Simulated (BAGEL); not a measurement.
# SiH3O− (SMILES [O-][SiH3]) at 6 levels

Wanted: a comparison of 6 runs (HF/6-31G*, HF/def2-TZVPP, B3LYP/6-31G*, B3LYP/def2-TZVPP, PBE0/def2-TZVPP, RI-MP2/def2-TZVPP) of SiH3O−. 

Program for the calculation: BAGEL 1.2.2.

11 further runs of the same task are left out: 11 that didn't finish.

**1. Starting point**

SiH3O− has 5 atoms, charge -1, and is taken as a singlet. SMILES: `[O-][SiH3]`. Geometry: relaxed at GFN2-xTB.

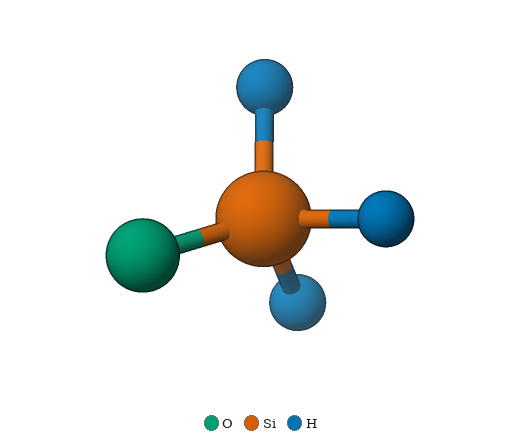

Viewed from a chosen angle; oxygen teal, silicon orange, hydrogen blue.

**2. A single-point energy at HF/6-31G(d) (density fitting with qzvpp-jkfit, spherical functions) (run 1)**

File input.json:

```json
{ "bagel" : [

{
  "title" : "molecule",
  "basis" : "6-31gs.json",
  "df_basis" : "qzvpp-jkfit",
  "angstrom" : "true",
  "geometry" : [
    { "atom" : "O", "xyz" : [      -1.444170,       0.271390,       0.700100 ] },
    { "atom" : "Si", "xyz" : [      -0.082700,       0.015600,       0.039800 ] },
    { "atom" : "H", "xyz" : [      -0.104440,      -0.247420,      -1.452600 ] },
    { "atom" : "H", "xyz" : [       0.697830,      -1.174610,       0.561420 ] },
    { "atom" : "H", "xyz" : [       0.933480,       1.135040,       0.151280 ] }
  ]
},

{
  "title" : "hf",
  "charge" : -1
},

{
  "title" : "print",
  "file" : "orbitals.molden",
  "orbitals" : "true"
}

]}
```

The basis set 6-31G* is read from a file made from the Basis Set Exchange's data (not shown).

Command:

```sh
$ BAGEL_NUM_THREADS=1 BAGEL input.json > input.out
```

The log of the run:

```text
* using 1 threads per process

  ===============================================================
  ===============================================================

  *** Geometry ***

  { "atom" : "O", "xyz" : [     -2.729086,      0.512853,      1.322997 ] },
  { "atom" : "Si", "xyz" : [     -0.156280,      0.029480,      0.075211 ] },
  { "atom" : "H", "xyz" : [     -0.197363,     -0.467556,     -2.745016 ] },
  { "atom" : "H", "xyz" : [      1.318708,     -2.219691,      1.060930 ] },
  { "atom" : "H", "xyz" : [      1.764022,      2.144915,      0.285878 ] },

  Number of auxiliary basis functions:      259

  Since a DF basis is specified, we compute 2- and 3-index integrals:
    o Being stored without compression. Storage requirement is 0.003 GB

  Number of basis functions:       38
  Number of electrons      :       25

    * METHOD: MOLECULE                             0.05

  *** RHF ***

  === Nuclear Repulsion ===
    58.8634692111

      * DIIS with orbital gradients will be used.

  === RHF iteration (6-31gs.json) ===
      0       -365.25961496          0.04432289           0.01
      1       -365.33530206          0.03941632           0.01
      2       -365.52679983          0.00242309           0.01
      3       -365.52790897          0.00035794           0.01
      4       -365.52793766          0.00007881           0.01
      5       -365.52793956          0.00001913           0.01
      6       -365.52793971          0.00000701           0.01
      7       -365.52793973          0.00000109           0.01
      8       -365.52793973          0.00000019           0.01
      9       -365.52793973          0.00000009           0.01
     10       -365.52793973          0.00000001           0.01
     11       -365.52793973          0.00000000           0.01
    * SCF iteration converged.

    * Permanent dipole moment:
           (   -0.726307,     0.136355,     0.353555) a.u.

    * METHOD: HF                                   0.11

    * METHOD: PRINT                                0.01

  ===============================================================
```

Wall time 0.38 s (1 thread of AMD EPYC 7B13 (Zen 3), shared host); peak memory 0.079 GiB.

**3. The energy at HF/def2-TZVPP (density fitting with qzvpp-jkfit) (run 2)**

File input.json:

```json
{ "bagel": [

{
  "title": "molecule",
  "basis": "tzvpp",
  "df_basis": "qzvpp-jkfit",
  "angstrom": "true",
  "geometry": [
    { "atom": "O", "xyz": [   -1.444170,    0.271390,    0.700100 ] },
    { "atom": "Si", "xyz": [   -0.082700,    0.015600,    0.039800 ] },
    { "atom": "H", "xyz": [   -0.104440,   -0.247420,   -1.452600 ] },
    { "atom": "H", "xyz": [    0.697830,   -1.174610,    0.561420 ] },
    { "atom": "H", "xyz": [    0.933480,    1.135040,    0.151280 ] }
  ]
},
{ "title": "hf", "charge": -1 },
{ "title": "print", "file": "orbitals.molden", "orbitals": "true" }

]}
```

Command:

```sh
$ BAGEL_NUM_THREADS=1 BAGEL input.json > input.out
```

The log of the run:

```text
* using 1 threads per process

  ===============================================================
  ===============================================================

  *** Geometry ***

  { "atom" : "O", "xyz" : [     -2.729086,      0.512853,      1.322997 ] },
  { "atom" : "Si", "xyz" : [     -0.156280,      0.029480,      0.075211 ] },
  { "atom" : "H", "xyz" : [     -0.197363,     -0.467556,     -2.745016 ] },
  { "atom" : "H", "xyz" : [      1.318708,     -2.219691,      1.060930 ] },
  { "atom" : "H", "xyz" : [      1.764022,      2.144915,      0.285878 ] },

  Number of auxiliary basis functions:      259

  Since a DF basis is specified, we compute 2- and 3-index integrals:
    o Being stored without compression. Storage requirement is 0.027 GB

  Number of basis functions:      115
  Number of electrons      :       25

    * METHOD: MOLECULE                             0.10

  *** RHF ***

  === Nuclear Repulsion ===
    58.8634692111

      * DIIS with orbital gradients will be used.

  === RHF iteration (tzvpp) ===
      0       -365.28038796          0.02592406           0.03
      1       -365.32160877          0.02564430           0.02
      2       -365.61201736          0.00181154           0.03
      3       -365.61421189          0.00035103           0.03
      4       -365.61429737          0.00008267           0.03
      5       -365.61430299          0.00001780           0.03
      6       -365.61430340          0.00000526           0.03
      7       -365.61430344          0.00000148           0.03
      8       -365.61430344          0.00000028           0.03
      9       -365.61430344          0.00000010           0.03
     10       -365.61430344          0.00000003           0.03
     11       -365.61430344          0.00000000           0.03
    * SCF iteration converged.

    * Permanent dipole moment:
           (   -0.719469,     0.135091,     0.350074) a.u.

    * METHOD: HF                                   0.42

    * METHOD: PRINT                                0.06

  ===============================================================
```

It took 0.81 s on 1 thread of AMD EPYC 7B13 (Zen 3), shared host; peak memory 0.087 GiB.

Runs 3 to 4 aren't shown in full; the table further down has their settings and results.

**4. A single-point energy at PBE0/def2-TZVPP (density fitting with qzvpp-jkfit) (run 5)**

File calc.json:

```json
{ "bagel" : [

{
  "title" : "molecule",
  "basis" : "tzvpp",
  "df_basis" : "qzvpp-jkfit",
  "angstrom" : true,
  "geometry" : [
    { "atom" : "O", "xyz" : [      -1.444170,       0.271390,       0.700100 ] },
    { "atom" : "Si", "xyz" : [      -0.082700,       0.015600,       0.039800 ] },
    { "atom" : "H", "xyz" : [      -0.104440,      -0.247420,      -1.452600 ] },
    { "atom" : "H", "xyz" : [       0.697830,      -1.174610,       0.561420 ] },
    { "atom" : "H", "xyz" : [       0.933480,       1.135040,       0.151280 ] }
  ]
},

{ "title" : "ks", "xc_func" : "pbe0", "charge" : -1 },

{ "title" : "print", "file" : "orbitals.molden", "orbitals" : true }

]}
```

Command:

```sh
$ BAGEL_NUM_THREADS=1 BAGEL calc.json > calc.out
```

The log of the run:

```text
* using 1 threads per process

  ===============================================================
  ===============================================================

  *** Geometry ***

  { "atom" : "O", "xyz" : [     -2.729086,      0.512853,      1.322997 ] },
  { "atom" : "Si", "xyz" : [     -0.156280,      0.029480,      0.075211 ] },
  { "atom" : "H", "xyz" : [     -0.197363,     -0.467556,     -2.745016 ] },
  { "atom" : "H", "xyz" : [      1.318708,     -2.219691,      1.060930 ] },
  { "atom" : "H", "xyz" : [      1.764022,      2.144915,      0.285878 ] },

  Number of auxiliary basis functions:      259

  Since a DF basis is specified, we compute 2- and 3-index integrals:
    o Being stored without compression. Storage requirement is 0.027 GB

  Number of basis functions:      115
  Number of electrons      :       25

    * METHOD: MOLECULE                             0.11

  *** Kohn-Sham DFT ***

    * Removing 6759 points whose weight is below 1.00e-10
    * Grid points: 67771

  === Nuclear Repulsion ===
    58.8634692111

       - DIIS with orbital gradients will be used.

  === KS iteration (pbe0 / tzvpp) ===
      0       -275.68611411          0.22944513           0.27
      1       -267.16188420          0.14921842           0.26
      2       -274.93166318          0.26819236           0.34
[... 19 lines of this table left out ...]
     22       -366.40385034          0.00000000           0.25
    * SCF iteration converged.

    * Permanent dipole moment:
           (   -0.567518,     0.106578,     0.276249) a.u.

    * METHOD: KS                                   6.42

    * METHOD: PRINT                                0.05

  ===============================================================
```

Wall time 6.9 s (1 thread of AMD EPYC 7B13 (Zen 3), shared host); peak memory 0.36 GiB.

**5. A single-point energy at RI-MP2/def2-TZVPP (density fitting with qzvpp-jkfit) (run 6)**

File calc.json:

```json
{ "bagel": [

{
  "title": "molecule",
  "basis": "tzvpp",
  "df_basis": "qzvpp-jkfit",
  "angstrom": true,
  "geometry": [
    { "atom": "O", "xyz": [      -1.444170,       0.271390,       0.700100 ] },
    { "atom": "Si", "xyz": [      -0.082700,       0.015600,       0.039800 ] },
    { "atom": "H", "xyz": [      -0.104440,      -0.247420,      -1.452600 ] },
    { "atom": "H", "xyz": [       0.697830,      -1.174610,       0.561420 ] },
    { "atom": "H", "xyz": [       0.933480,       1.135040,       0.151280 ] }
  ]
},

{
  "title": "hf",
  "charge": -1
},

{
  "title": "mp2",
  "charge": -1,
  "ncore": 6
}

]}
```

Command:

```sh
$ BAGEL_NUM_THREADS=1 BAGEL calc.json > calc.out
```

The log of the run:

```text
* using 1 threads per process

  ===============================================================
  ===============================================================

  *** Geometry ***

[... 29 lines left out ...]
    * SCF iteration converged.
[... 1 line left out ...]
    * Permanent dipole moment:
[... 2 lines left out ...]
    * METHOD: HF                                   0.41

  *** RHF ***

  === Nuclear Repulsion ===
    58.8634692111

      * DIIS with orbital gradients will be used.

  === RHF iteration (tzvpp) ===
      0       -365.61430344          0.00000000           0.02
    * SCF iteration converged.

    * Permanent dipole moment:
           (   -0.719469,     0.135091,     0.350074) a.u.

  === DF-MP2 calculation ===

    * freezing 6 orbitals
    * 3-index integral transformation done
    * assembly done

      MP2 correlation energy:   -0.3875479939      0.02

      MP2 total energy:       -366.0018514355

    * METHOD: MP2                                  0.08

  ===============================================================
```

Run time: 0.85 s. Hardware: 1 thread of AMD EPYC 7B13 (Zen 3), shared host; peak memory 0.09 GiB.

**6. All runs side by side**

```
run                                                                 level  frozen core orbitals  energy (Eh)  HOMO energy (eV)  LUMO energy (eV)  HOMO–LUMO gap (eV)  wall time
  1     HF/6-31G* (density fitting with qzvpp-jkfit, spherical functions)                     –  -365.527940             -4.17             10.13               14.29     0.38 s
  2                      HF/def2-TZVPP (density fitting with qzvpp-jkfit)                     –  -365.614303             -4.69              8.89               13.58     0.81 s
  3  B3LYP/6-31G* (density fitting with qzvpp-jkfit, spherical functions)                     –  -366.546456             -0.07              6.95                7.02        2 s
  4                   B3LYP/def2-TZVPP (density fitting with qzvpp-jkfit)                     –  -366.642623             -0.81              5.97                6.78      6.9 s
  5                    PBE0/def2-TZVPP (density fitting with qzvpp-jkfit)                     –  -366.403850             -1.05              6.21                7.25      6.9 s
  6                  RI-MP2/def2-TZVPP (density fitting with qzvpp-jkfit)                     6  -366.001851                 –                 –                   –     0.85 s
```

**7. Outcome**

| quantity | value |
| --- | --- |
| run 6: total energy | -366.00185 Eh |
| run 6: correlation energy (6 core orbitals frozen) | -387.5 mEh |

**Reading.** Over runs 1, 2, 3, 4, 5 the HOMO–LUMO gap runs from 6.78 eV (B3LYP/def2-TZVPP) to 14.29 eV (HF/6-31G*). The two ends differ in method and basis. The empty levels of an anion lie above zero and hang on the basis. Totals of different functionals can't be ranked against each other. All runs together took 18 s, the longest 6.9 s.
